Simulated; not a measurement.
**Single-point calculation, with input and output: Mg₃₀Li₂O₃₂**

- system: Mg₃₀Li₂O₃₂ (defect cell, 64 atoms in the cell)
- method: DFT, r2SCAN, PAW, plane waves

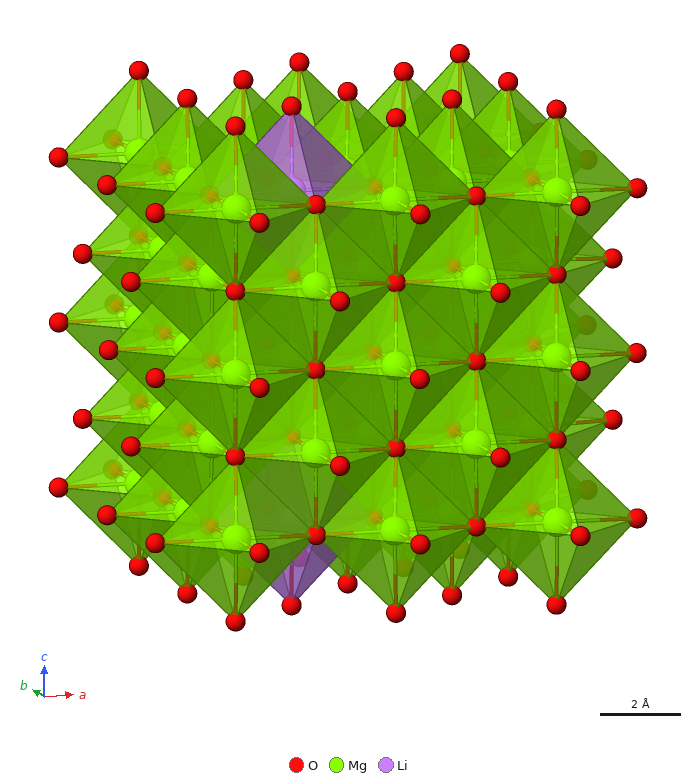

*The input geometry (polyhedral view of the cell of the calculation, seen slightly off an axis; polyhedra are completed across the faces of the cell).*

## Input
```yaml
crystal:
  lattice:
    - [8.428808, 0.000000, 0.000000]
    - [0.000000, 8.428808, 0.000000]
    - [0.000000, 0.000000, 8.428808]
  atoms:
    - { symbol: O, position: [0.249713, 0.993814, 0.000004] }
    - { symbol: O, position: [0.249257, 0.998737, 0.499898] }
    - { symbol: O, position: [0.249313, 0.505241, 0.000037] }
    - { symbol: O, position: [0.244393, 0.500287, 0.500128] }
    - { symbol: O, position: [0.750110, 0.998852, 0.000118] }
    - { symbol: O, position: [0.750772, 0.999517, 0.500031] }
    - { symbol: O, position: [0.750872, 0.500365, 0.000265] }
    - { symbol: O, position: [0.755855, 0.499908, 0.500163] }
    - { symbol: O, position: [0.994156, 0.249367, 0.999978] }
    - { symbol: O, position: [0.999088, 0.248893, 0.499906] }
    - { symbol: O, position: [0.999198, 0.749767, 0.000101] }
    - { symbol: O, position: [0.999857, 0.750407, 0.500038] }
    - { symbol: O, position: [0.505570, 0.248972, 0.000014] }
    - { symbol: O, position: [0.500649, 0.244068, 0.500142] }
    - { symbol: O, position: [0.500718, 0.750530, 0.000246] }
    - { symbol: O, position: [0.500250, 0.755461, 0.500166] }
    - { symbol: O, position: [0.999937, 0.999579, 0.249707] }
    - { symbol: O, position: [0.999933, 0.999570, 0.750181] }
    - { symbol: O, position: [0.000044, 0.499654, 0.249286] }
    - { symbol: O, position: [0.000071, 0.499530, 0.750815] }
    - { symbol: O, position: [0.500003, 0.999694, 0.249300] }
    - { symbol: O, position: [0.499885, 0.999712, 0.750810] }
    - { symbol: O, position: [0.500003, 0.499649, 0.244585] }
    - { symbol: O, position: [0.500000, 0.499659, 0.755872] }
    - { symbol: O, position: [0.249978, 0.249632, 0.255588] }
    - { symbol: O, position: [0.249970, 0.249626, 0.744270] }
    - { symbol: O, position: [0.249981, 0.749590, 0.250863] }
    - { symbol: O, position: [0.250071, 0.749541, 0.749338] }
    - { symbol: O, position: [0.749938, 0.249625, 0.250855] }
    - { symbol: O, position: [0.749881, 0.249727, 0.749359] }
    - { symbol: O, position: [0.750029, 0.749686, 0.250443] }
    - { symbol: O, position: [0.750036, 0.749683, 0.749968] }
    - { symbol: Mg, position: [0.002929, 0.002575, 0.000006] }
    - { symbol: Mg, position: [0.000462, 0.000101, 0.499920] }
    - { symbol: Mg, position: [0.003098, 0.496497, 0.000078] }
    - { symbol: Mg, position: [0.000340, 0.499123, 0.500054] }
    - { symbol: Mg, position: [0.496829, 0.002735, 0.000062] }
    - { symbol: Mg, position: [0.499469, 0.000011, 0.500074] }
    - { symbol: Mg, position: [0.496842, 0.496522, 0.000138] }
    - { symbol: Mg, position: [0.253054, 0.252718, 0.499954] }
    - { symbol: Mg, position: [0.250491, 0.749265, 0.000079] }
    - { symbol: Mg, position: [0.253124, 0.746541, 0.500082] }
    - { symbol: Mg, position: [0.749614, 0.250158, 0.000095] }
    - { symbol: Mg, position: [0.746869, 0.252782, 0.500085] }
    - { symbol: Mg, position: [0.749519, 0.749154, 0.000208] }
    - { symbol: Mg, position: [0.747047, 0.746703, 0.500140] }
    - { symbol: Mg, position: [0.250437, 0.002657, 0.247367] }
    - { symbol: Mg, position: [0.250466, 0.002641, 0.752549] }
    - { symbol: Mg, position: [0.252793, 0.496832, 0.250085] }
    - { symbol: Mg, position: [0.252917, 0.496736, 0.750103] }
    - { symbol: Mg, position: [0.749510, 0.000135, 0.250069] }
    - { symbol: Mg, position: [0.749424, 0.000191, 0.750075] }
    - { symbol: Mg, position: [0.746992, 0.499190, 0.252792] }
    - { symbol: Mg, position: [0.746971, 0.499178, 0.747619] }
    - { symbol: Mg, position: [0.002994, 0.250091, 0.247346] }
    - { symbol: Mg, position: [0.002986, 0.250104, 0.752553] }
    - { symbol: Mg, position: [0.000471, 0.749174, 0.250070] }
    - { symbol: Mg, position: [0.000524, 0.749101, 0.750073] }
    - { symbol: Mg, position: [0.497166, 0.252440, 0.250103] }
    - { symbol: Mg, position: [0.497060, 0.252570, 0.750079] }
    - { symbol: Mg, position: [0.499529, 0.746646, 0.252790] }
    - { symbol: Mg, position: [0.499510, 0.746643, 0.747623] }
    - { symbol: Li, position: [0.499131, 0.498794, 0.500391] }
    - { symbol: Li, position: [0.250787, 0.250426, 0.999883] }
  symmetry: { detect: false }
kpoints:
  mp_grid: { grid: [1, 1, 1], shift: [0.25, 0.25, 0.25] }
hamiltonian:
  xc: r2scan
scf:
  occupations: { method: fermi_dirac, width: 0.01 }
output:
  forces: true
  eigenvalues: true
  populations: true
  eigenstates: { kpoints: [[0.25, 0.25, 0.25]], e_range: [-6.0, 6.0], localisation: true }
  write_density: true
  write_potential: true
  elf: true
  volumetric_format: npy
```

Run on 8 threads of Intel Xeon, 14 GiB of memory available, shared host.

Command:
```bash
dft run in.yaml --threads 8 --pin off --max-ram 13300MiB --runs-dir r --events-out ev --progress --plain
```

## What the program printed
```
Pseudopotentials: kind: paw
Functional definition: r2SCAN
  parameter k0 = 0.174
  parameter k1 = 0.065
  parameter a1 = 4.9479
  exchange = r2scan_x(k0 = k0, k1 = k1, a1 = a1)
  correlation = r2scan_c
Crystal: 64 atoms, lattice volume = 598.823 Å³
Basis set: ecut = 500 eV, 15275 PW (Γ), exchange–correlation on 256×256×256 points (64 copies of the dense FFT grid, shifted against one another)
Bands: 313, of which v1, the nominal top of the filled ones, is band 249 counted from 1 (248 counted from 0)
Symmetry: 1 space group operations
k-points: 1
Non-local potential: O, projectors of the file, l = 0: 2, l = 1: 2, l = 2: 1
Non-local potential: Mg, projectors of the file, l = 0: 3, l = 1: 2, l = 2: 1
Non-local potential: Li, projectors of the file, l = 0: 3, l = 1: 2, l = 2: 1
PAW form: soft (Blöchl's): semilocal exchange-correlation on the pseudo side does not see the compensation charge
PAW frozen core: O, regenerated for the run's functional (the file was generated under x = pbe(κ = 0.804, μ = 0.2195149727645171), c = pbe(β = 0.06672455060314922))
PAW frozen core: Mg, regenerated for the run's functional (the file was generated under x = pbe(κ = 0.804, μ = 0.2195149727645171), c = pbe(β = 0.06672455060314922))
PAW one-centre angular grid: O, 302 points (default); XC on 160 Gauss nodes
PAW one-centre angular grid: Mg, 302 points (default); XC on 224 Gauss nodes
PAW one-centre angular grid: Li, 302 points (default); XC on 327 of its mesh's 2665 points in the sphere
Initial density: superposition of atomic densities (neutral atoms: chi_scale 0, normalization atom), corrected by the library's trained network
Initial wavefunctions: pseudopotential atomic-orbital guess
Functional: x = r2scan, c = r2scan; τ floored in thin density (d = 2e-4 eV/Å³)
SCF iter   1: F=—  HF=-76494.003321 eV  |F-HF|=—  |Δ(HF+E_count)|=         —  Δρ=1.06e-2  dr2=4.31e-1  dr2_τ=2.03e0  ethr=1.77e-3  ⟨swp⟩=6.0  Hψ=1204  notcnv=0  defer=11
preconditioner: auto → Kerker (q_TF=auto, 2.646 Å⁻¹)  [metal: Δε(μ)=0.017 eV  Ē_g=17.150 eV  σ=0.010 eV  W_gap=0.41  n_scr=178 (ndim 8)  ℏωp=24.2 eV  f_vac=0.000  D(μ)=83.50/eV (n_scr^D=1308)]
SCF iter   2: F=—  HF=-76496.493323 eV  |F-HF|=—  |Δ(HF+E_count)|=    2.49e0  Δρ=5.86e-3  dr2=1.48e-1  dr2_τ=9.96e-3  ethr=8.65e-5  ⟨swp⟩=3.0  Hψ=588  notcnv=0  defer=59
SCF iter   3: F=—  HF=-76496.474717 eV  |F-HF|=—  |Δ(HF+E_count)|=   1.86e-2  Δρ=3.08e-3  dr2=6.18e-2  dr2_τ=5.78e-3  ethr=2.98e-5  ⟨swp⟩=2.0  Hψ=366  notcnv=0  defer=59
SCF iter   4: F=—  HF=-76496.471315 eV  |F-HF|=—  |Δ(HF+E_count)|=   3.40e-3  Δρ=1.26e-3  dr2=1.14e-2  dr2_τ=8.62e-4  ethr=1.24e-5  ⟨swp⟩=2.0  Hψ=273  notcnv=0  defer=59
SCF iter   5: F=—  HF=-76496.470671 eV  |F-HF|=—  |Δ(HF+E_count)|=   6.44e-4  Δρ=5.86e-4  dr2=6.38e-3  dr2_τ=2.89e-4  ethr=2.29e-6  ⟨swp⟩=2.0  Hψ=364  notcnv=0  defer=59
SCF iter   6: F=—  HF=-76496.470075 eV  |F-HF|=—  |Δ(HF+E_count)|=   5.96e-4  Δρ=2.88e-4  dr2=2.82e-3  dr2_τ=3.95e-5  ethr=1.28e-6  ⟨swp⟩=2.0  Hψ=255  notcnv=0  defer=59
SCF iter   7: F=—  HF=-76496.469813 eV  |F-HF|=—  |Δ(HF+E_count)|=   2.62e-4  Δρ=3.17e-4  dr2=1.24e-3  dr2_τ=6.89e-5  ethr=5.66e-7  ⟨swp⟩=2.0  Hψ=313  notcnv=0  defer=59
SCF iter   8: F=—  HF=-76496.469590 eV  |F-HF|=—  |Δ(HF+E_count)|=   2.22e-4  Δρ=1.87e-4  dr2=2.95e-4  dr2_τ=2.26e-5  ethr=2.50e-7  ⟨swp⟩=2.0  Hψ=350  notcnv=0  defer=59
SCF iter   9: F=—  HF=-76496.469571 eV  |F-HF|=—  |Δ(HF+E_count)|=   1.97e-5  Δρ=9.44e-5  dr2=7.61e-5  dr2_τ=5.49e-6  ethr=5.93e-8  ⟨swp⟩=2.0  Hψ=352  notcnv=0  defer=59
SCF iter  10: F=—  HF=-76496.470759 eV  |F-HF|=—  |Δ(HF+E_count)|=   1.19e-3  Δρ=3.14e-5  dr2=8.42e-6  dr2_τ=5.54e-7  ethr=1.53e-8  ⟨swp⟩=2.0  Hψ=441  notcnv=0  defer=59
SCF iter  11: F=—  HF=-76496.470760 eV  |F-HF|=—  |Δ(HF+E_count)|=   6.94e-7  Δρ=2.44e-5  dr2=3.69e-6  dr2_τ=4.55e-7  ethr=1.69e-9  ⟨swp⟩=2.0  Hψ=380  notcnv=0  defer=59
SCF iter  12: F=—  HF=-76496.470759 eV  |F-HF|=—  |Δ(HF+E_count)|=   4.13e-7  Δρ=7.47e-6  dr2=6.14e-7  dr2_τ=2.74e-8  ethr=7.40e-10  ⟨swp⟩=2.0  Hψ=369  notcnv=0  defer=59
SCF iter  13: F=—  HF=-76496.470759 eV  |F-HF|=—  |Δ(HF+E_count)|=   3.32e-9  Δρ=7.01e-6  dr2=3.20e-7  dr2_τ=2.21e-8  ethr=1.23e-10  ⟨swp⟩=2.0  Hψ=363  notcnv=0  defer=59
SCF iter  14: F=—  HF=-76496.470759 eV  |F-HF|=—  |Δ(HF+E_count)|=   2.67e-8  Δρ=4.84e-6  dr2=1.35e-7  dr2_τ=1.48e-8  ethr=6.43e-11  ⟨swp⟩=2.0  Hψ=379  notcnv=0  defer=59
SCF iter  15: F=-76496.470759 eV  HF=-76496.470759 eV  |F-HF|=2.37e-8  |Δ(HF+E_count)|=   1.83e-8  Δρ=1.54e-6  dr2=3.14e-8  dr2_τ=1.71e-9  ethr=2.01e-11  ⟨swp⟩=16.0  Hψ=2442  notcnv=0
SCF 1 converged in 15 iterations: F = -76496.470759 eV  dr2 = 3.14e-8
  greatest PAW one-centre occupation: 1.000 electrons in one spin orbital (limit 2), on the Mg atom at site 35 (counted from 0), in its partial waves of l = 0
```

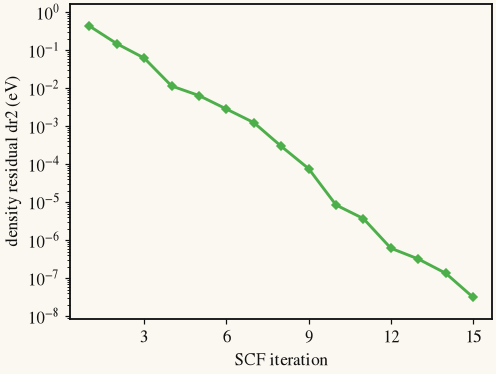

*Convergence of the self-consistent field: density residual dr2 against the SCF iteration.*

The residual falls at every step.

```
NSCF: frozen V_eff on 1 k-points
SCF converged after 15 iterations
Free energy (F): -76496.470759 eV
Harris-Foulkes:  -76496.470759 eV  (|F-HF|=2.37e-8)
Internal energy: -76496.443054 eV  (E = F + TS)
E sigma→0 (E₀):  -76496.456907 eV
Entropy (-TS):   -0.027705 eV (-0.433 meV/atom)
Fermi energy:    7.213268 eV
--- Per-component energies (eV) ---
  E_band       = -9696.381310
  E_kinetic    = 8084.667305
  E_local      = -49966.880712  (includes V_loc(G=0)·N_el)
  E_nonlocal   = 4305.824823
  E_hartree    = 17386.161777
  E_xc         = -3261.431182
  E_vxc        = -4707.990838  (∫ρ·V_xc dr)
  E_paw        = -14041.543134  (= ΣΔE_a)
  E_vpaw       = -2490.088795  (= ΣTr[D̂ρ^β])
  E_aug_tail   = 0.031077  (compensation charges beyond the density's cutoff)
  E_vtau       = 305.728985  (kinetic-family band-sum trace: ∫τ·v_τ [+ j·A + Jᵃ·Aᵃ] dr)
  E_ewald      = -39001.464654
  E_core_change = -1.808354  (= ΣΔE_core)
  E_smearing   = -0.027705  (= −TS)
  E_closure    = -0.000000  (closes the sum)
  Σ components = -76496.470759   (vs F -76496.470759, Δ=0.00e0)
--- Forces (eV/Å), atoms counted from 1 ---
  atom   1  O      0.00199380    -0.03982310    -0.00224009
  atom   2  O      0.00335848     0.00743633     0.00081747
  atom   3  O      0.00493325     0.03781240    -0.00116123
  atom   4  O     -0.03905705    -0.00341610     0.00093997
  atom   5  O     -0.00143766     0.00540700    -0.00250845
  atom   6  O     -0.00586023     0.00119473     0.00270948
  atom   7  O     -0.00642216    -0.00345560    -0.00203932
  atom   8  O      0.03602482    -0.00246510     0.00166644
  atom   9  O     -0.03895021     0.00152525     0.00037084
  atom  10  O      0.00678929     0.00388607    -0.00023305
  atom  11  O      0.00550943    -0.00149095    -0.00087440
  atom  12  O      0.00189123    -0.00356678     0.00143280
  atom  13  O      0.03829130     0.00422971     0.00071234
  atom  14  O     -0.00517227    -0.04061441    -0.00005485
  atom  15  O     -0.00449300    -0.00658425    -0.00074753
  atom  16  O     -0.00165513     0.03992415     0.00161453
  atom  17  O      0.00351980     0.00432205    -0.00147370
  atom  18  O      0.00434570     0.00568093     0.00226299
  atom  19  O      0.00530754    -0.00428033     0.00123369
  atom  20  O      0.00421308    -0.00276710    -0.00097883
  atom  21  O     -0.00470406     0.00594118     0.00086654
  atom  22  O     -0.00388249     0.00525148    -0.00125390
  atom  23  O     -0.00333217    -0.00279003    -0.04112588
  atom  24  O     -0.00297478    -0.00269867     0.04350906
  atom  25  O      0.00144728     0.00150503     0.03842670
  atom  26  O      0.00261418     0.00203185    -0.04320623
  atom  27  O      0.00299570    -0.00511136    -0.00145197
  atom  28  O      0.00449588    -0.00312736     0.00197746
  atom  29  O     -0.00555440     0.00402234    -0.00058391
  atom  30  O     -0.00349295     0.00431748     0.00006519
  atom  31  O     -0.00216717    -0.00235657     0.00104137
  atom  32  O     -0.00450409    -0.00342551    -0.00215067
  atom  33  Mg     0.00410473     0.00478159     0.00233146
  atom  34  Mg    -0.00530585    -0.00383170    -0.00035496
  atom  35  Mg     0.00130388    -0.00502385    -0.00119668
  atom  36  Mg    -0.00342076     0.00314683     0.00032436
  atom  37  Mg    -0.00353674     0.00261193     0.00084108
  atom  38  Mg     0.00410616    -0.00614478    -0.00152865
  atom  39  Mg    -0.00215741    -0.00418625    -0.00336059
  atom  40  Mg     0.00660630     0.00688610     0.01186084
  atom  41  Mg    -0.00333962     0.00610256     0.00223876
  atom  42  Mg     0.00523563    -0.00319357     0.00052529
  atom  43  Mg     0.00473360    -0.00411004     0.00078127
  atom  44  Mg    -0.00028178     0.00520869     0.00042420
  atom  45  Mg     0.00332403     0.00508747     0.00313844
  atom  46  Mg    -0.00547082    -0.00556501    -0.00273170
  atom  47  Mg    -0.00274919    -0.00179220    -0.00850879
  atom  48  Mg    -0.00330185     0.00610143     0.00804973
  atom  49  Mg    -0.00050432     0.00162353    -0.00038551
  atom  50  Mg     0.00311842    -0.00764298    -0.00249835
  atom  51  Mg     0.00304964    -0.00521678     0.00030146
  atom  52  Mg     0.00484074    -0.00422973     0.00021257
  atom  53  Mg    -0.00148971     0.00322437     0.00821424
  atom  54  Mg    -0.00453814     0.00094473    -0.00944154
  atom  55  Mg    -0.00098432    -0.00314935    -0.00708329
  atom  56  Mg     0.00608486    -0.00167953     0.00749520
  atom  57  Mg    -0.00428673     0.00225532     0.00021284
  atom  58  Mg    -0.00337712     0.00233746    -0.00035049
  atom  59  Mg     0.00267401     0.00043673    -0.00210278
  atom  60  Mg    -0.00602984     0.00450859    -0.00014186
  atom  61  Mg     0.00406242    -0.00138165     0.00833278
  atom  62  Mg     0.00241673    -0.00633484    -0.01011783
  atom  63  Li     0.00185491     0.00178280     0.00175461
  atom  64  Li    -0.00086082    -0.00093013    -0.00428097
  max |Σ_I F_I| component: 8.57e-4 eV/Å
--- Band table (eV) ---
  k-point 0: bands = ["-67.7324", "-67.7310", "-67.7248", "-67.7234", "-67.6620", "-67.6617", "-67.6486", "-67.6475", "-67.6469", "-67.6462", ... 103 levels left out ..., "-32.6070", "-32.6060", "-32.6054", "-32.5568", "-32.5559", "-32.5546", "-32.5538", "-32.5418", "-32.5408", "-10.7443", "-10.3995", "-10.3897", "-10.2958", "-10.1001", "-10.0678", "-10.0019", "-9.8715", "-9.8585", "-9.8375", "-9.8058", "-9.7195", "-9.7152", "-9.7045", "-9.6736", "-9.6468", "-9.6143", "-9.5639", "-9.5540", "-9.5488",
      "-9.5295", "-9.4991", "-9.4748", "-9.4457", "-9.4211", "-9.4101", "-9.3824", "-9.3671", "-9.3082", "-9.3065", "-9.2841", "-9.2732", "2.9635", "3.0055", "3.0734", "3.3033", "3.4442", "3.4497", "3.4678", "3.5440", "3.5751", "3.5804", "3.6167", "3.6303", "3.6441", "3.6556", "3.7194", "3.7826", "3.7958", "3.7988", "3.8393", "3.8472", "3.9100", "3.9911", "4.0039", "4.0603", "4.0998", "4.1884", "4.2543", "4.4164",
      "4.7846", "4.8020", "4.8027", "4.8645", "4.8935", "4.9242", "4.9506", "4.9820", "4.9901", "5.0974", "5.1431", "5.2294", "5.5356", "5.5625", "5.5703", "5.5818", "5.5924", "5.6251", "5.6430", "5.6485", "5.6654", "5.8935", "5.9040", "5.9084", "5.9267", "5.9768", "6.0156", "6.0331", "6.0339", "6.0513", "6.0899", "6.0906", "6.1107", "6.1519", "6.2035", "6.2056", "6.2875", "6.3072", "6.3120", "6.3377",
      "6.3613", "6.3631", "6.3823", "6.3851", "6.3966", "6.4080", "6.4085", "6.4398", "6.4474", "6.4829", "6.4988", "6.5151", "6.5600", "6.5715", "6.6053", "6.7491", "6.7562", "6.7848", "6.8224", "6.8415", "6.8446", "6.8474", "6.8870", "6.9238", "6.9811", "7.0065", "7.2126", "7.2139", "13.9474", "15.4864", "15.5081", "15.6525", "16.1087", "16.3347", "16.3656", "16.4447", "16.8841", "16.9001", "16.9172", "17.5450",
      "17.5528", "17.6023", "17.8125", "17.8360", "17.8480", "17.8722", "17.9115", "17.9343", "18.0396", "18.0578", "18.0656", "18.2357", "18.3182", "18.3272", "18.8813", "18.9337", "18.9639", "18.9701", "19.0074", "19.0242", "19.0322", "19.0875", "19.1221", "19.1754", "19.1884", "19.3012", "20.0448", "20.0660", "20.1215", "20.1420", "20.1609", "20.1703", "20.2281", "20.2561", "20.2589", "20.2831", "20.2890", "20.2951", "20.5805", "20.5856",
      "20.5865", "20.6290", "20.6572", "20.7134", "20.7826", "20.7942", "20.8109", "20.8981", "20.9141", "20.9966", "21.0083"]
--- Löwdin populations: 64 sites ---
  site symbol       q [e]
     0      O      7.3682
     1      O      7.3777
     2      O      7.3529
     3      O      7.3525
     4      O      7.3904
     5      O      7.3904
     6      O      7.3776
     7      O      7.3681
     8      O      7.3682
     9      O      7.3776
    10      O      7.3904
    11      O      7.3904
    12      O      7.3527
    13      O      7.3527
    14      O      7.3776
    15      O      7.3681
    16      O      7.3968
    17      O      7.3957
    18      O      7.3851
    19      O      7.3847
    20      O      7.3851
    21      O      7.3849
    22      O      7.3588
    23      O      7.3616
    24      O      7.3591
    25      O      7.3614
    26      O      7.3850
    27      O      7.3849
    28      O      7.3851
    29      O      7.3848
    30      O      7.3967
    31      O      7.3957
    32     Mg      8.4326
    33     Mg      8.4362
    34     Mg      8.4317
    35     Mg      8.4388
    36     Mg      8.4317
    37     Mg      8.4388
    38     Mg      8.4341
    39     Mg      8.4341
    40     Mg      8.4388
    41     Mg      8.4317
    42     Mg      8.4388
    43     Mg      8.4317
    44     Mg      8.4362
    45     Mg      8.4326
    46     Mg      8.4321
    47     Mg      8.4321
    48     Mg      8.4277
    49     Mg      8.4278
    50     Mg      8.4364
    51     Mg      8.4365
    52     Mg      8.4321
    53     Mg      8.4321
    54     Mg      8.4321
    55     Mg      8.4320
    56     Mg      8.4365
    57     Mg      8.4365
    58     Mg      8.4277
    59     Mg      8.4278
    60     Mg      8.4321
    61     Mg      8.4321
    62     Li      2.3179
    63     Li      2.3179
  spilling = 0.008638 (of n_electrons = 498.000000)
```

## Summary

```csv
quantity,value
outcome,converged
electrons treated,498
free energy,−76496.4708 eV
Fermi energy,7.213 eV
largest force (length of the vector),0.044 eV/Å
wall time,14 s (CPU time 1.7 min)
peak memory,2.6 GiB
```

The k-point mesh is coarse for a cell of this size, so the results may not be converged.
